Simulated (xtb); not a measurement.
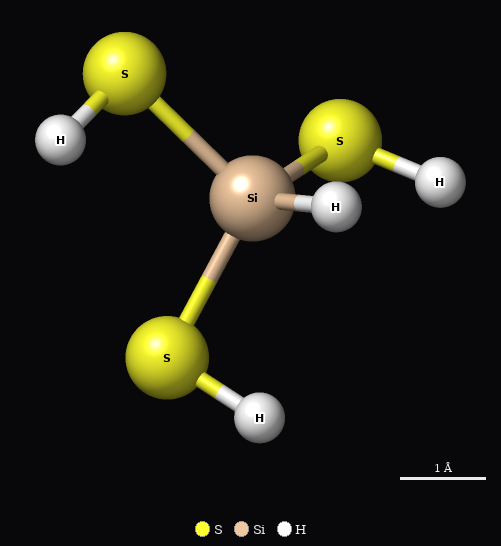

*The input geometry (ball-and-stick view, seen at a tilt).*

Bond lengths as drawn: H–S 1.34 Å, H–Si 1.48 Å and S–Si 2.12 to 2.13 Å.

# Run report: SiH4S3, polarizability calculation

The run: polarizability calculation of SiH4S3, SMILES S[SiH](S)S. Method and program: PTB (xtb 6.7.1 later snapshot).

The geometry comes from this level: PBE0-D4/def2-TZVP.

Input file (mol.xyz)
```
8

S     -0.544300     1.776500    -1.229100
Si     0.100100     0.183500     0.018000
S      2.044800    -0.262400    -0.732700
S     -1.377800    -1.347700    -0.143500
H     -1.843300     1.616800    -0.921300
H      0.241700     0.523900     1.454100
H      2.509800    -0.628200     0.473600
H     -1.038900    -1.919600     1.025200
```

File xtb.inp
```
$chrg 0
$spin 0
$end
```

Run on 1 thread of Arm Neoverse V2, 24 GiB of memory available, shared host.

Command:
```bash
xtb mol.xyz --input xtb.inp --alpha --ptb --parallel 1 | tee xtb.out
```

What the program printed
```
* xtb version 6.7.1
   ID    Z sym.   atoms
    1   16 S      1, 3, 4
    2   14 Si     2
    3    1 H      5-8

           -------------------------------------------------
          |                Calculation Setup                |
           -------------------------------------------------

          program call               : xtb mol.xyz --input xtb.inp --alpha --ptb --parallel 1
          coordinate file            : mol.xyz
          omp threads                :                     1

           -------------------------------------------------
          |                      P T B                      |
           -------------------------------------------------

                              @@@ @

          ...................................................
          :                      SETUP                      :
          :.................................................:
          :  # atomic orbitals                  72          :
          :  # shells                           32          :
          :  # electrons                        26          :
          :  # open shells                       0          :
          :  max. iterations                     2          :
          :  Hamiltonian                       PTB          :
          :  PC potential                    false          :
          :  electronic temp.          300.0000000     K    :
          :  -> integral cutoff          0.2500000E+02      :
          :  verbosity level                     2          :
          ...................................................

          --- Calculation progress: ---
              1st iteration...
              2nd iteration...
          --- Two-step SCF done. ---

           -------------------------------------------------
          |                Property Printout                |
           -------------------------------------------------

    * Orbital Energies and Occupations

         #    Occupation            Energy/Eh            Energy/eV
      -------------------------------------------------------------
         1        2.0000           -0.8933840             -24.3102
         2        2.0000           -0.8060817             -21.9346
         3        2.0000           -0.7979523             -21.7134
         4        2.0000           -0.6557498             -17.8439
         5        2.0000           -0.5034428             -13.6994
         6        2.0000           -0.4869518             -13.2506
         7        2.0000           -0.4553452             -12.3906
         8        2.0000           -0.4262663             -11.5993
         9        2.0000           -0.4198234             -11.4240
        10        2.0000           -0.4110322             -11.1848
        11        2.0000           -0.3579110              -9.7393
        12        2.0000           -0.3523178              -9.5871
        13        2.0000           -0.3420816              -9.3085 (HOMO)
        14                          0.1127120               3.0671 (LUMO)
        15                          0.1262110               3.4344
        16                          0.1657049               4.5091
        17                          0.1748381               4.7576
        18                          0.1914139               5.2086
        19                          0.2123816               5.7792
        20                          0.2290895               6.2338
        21                          0.2566340               6.9834
        22                          0.2678833               7.2895
        23                          0.3057725               8.3205
        24                          0.3103460               8.4449
       ...                                ...                  ...
        72                        147.9727210            4026.5427
      -------------------------------------------------------------
                  HL-Gap            0.4547937 Eh           12.3756 eV
             Fermi-level            0.0000000 Eh            0.0000 eV

    * Atomic partial charges (q)     Shell populations (p)
    ------------------------------------------------------------------------------------
      #  sym   q                     1          2          3          4          5
    ------------------------------------------------------------------------------------
      1  S    -0.01806               1.14250    0.42471    3.34284    1.00872    0.09929
      2  Si    0.31689               0.69019    0.18912    1.70259    0.50919    0.59202
      3  S    -0.02112               1.14386    0.42564    3.34420    1.00916    0.09825
      4  S    -0.02763               1.14220    0.42560    3.34870    1.01270    0.09843
      5  H    -0.05198               0.66675    0.16675    0.21848
      6  H    -0.09582               0.77965    0.24362    0.07255
      7  H    -0.05170               0.66662    0.16485    0.22023
      8  H    -0.05058               0.66572    0.16494    0.21993
    ------------------------------------------------------------------------------------
      total:   0.00000

Wiberg/Mayer (AO) data.
largest (>0.10) Wiberg bond orders for each atom

 ---------------------------------------------------------------------------
     #   Z sym  total        # sym  WBO       # sym  WBO       # sym  WBO
 ---------------------------------------------------------------------------
     1  16      2.142 --     5      1.059     2      0.983
     2  14      3.858 --     1      0.983     3      0.966     4      0.960
                             6      0.915
     3  16      2.138 --     7      1.060     2      0.966
     4  16      2.146 --     8      1.058     2      0.960
     5   1      1.129 --     1      1.059
     6   1      1.072 --     2      0.915
     7   1      1.124 --     3      1.060
     8   1      1.124 --     4      1.058
 ---------------------------------------------------------------------------

Topologies differ in total number of bonds
Writing topology from bond orders to xtbtopo.mol

 --------------------------------------
    Molecular dipole moment (a.u.)
    X        Y        Z
 --------------------------------------
   -0.1220  -0.2761   0.8320
 --------------------------------------
    Total dipole moment (a.u. / Debye):
    0.8850   2.2495

 --------------------------------------
    Molecular quadrupole tensor: (a.u.)
         X         Y         Z
    X    1.9016
    Y   -5.4655   -1.8537
    Z    5.6383   -3.4360   -0.0478

 --------------------------------------
    Numerical polarizability tensor: (a.u.)
         X         Y         Z
    X   78.2493   -0.3768    1.6362
    Y   -0.3768   67.6740   -9.2924
    Z    1.6362   -9.2924   67.6667
 --------------------------------------
    Total isotropic dipole polarizability (a.u. / Å³):
   71.1967  10.5503

------------------------------------------------------------------------
------------------------------------------------------------------------
 total:
 *  cpu-time:     0 d,  0 h,  0 min,  0.019 sec
 * ratio c/w:     0.999 speedup
 SCF:
 *  cpu-time:     0 d,  0 h,  0 min,  0.018 sec
 * ratio c/w:     1.000 speedup
```

Summary

- outcome: converged
- electrons treated: 26
- HOMO: −9.31 eV
- LUMO: 3.07 eV
- dipole moment: 2.25 D
- peak memory: 0.073 GiB
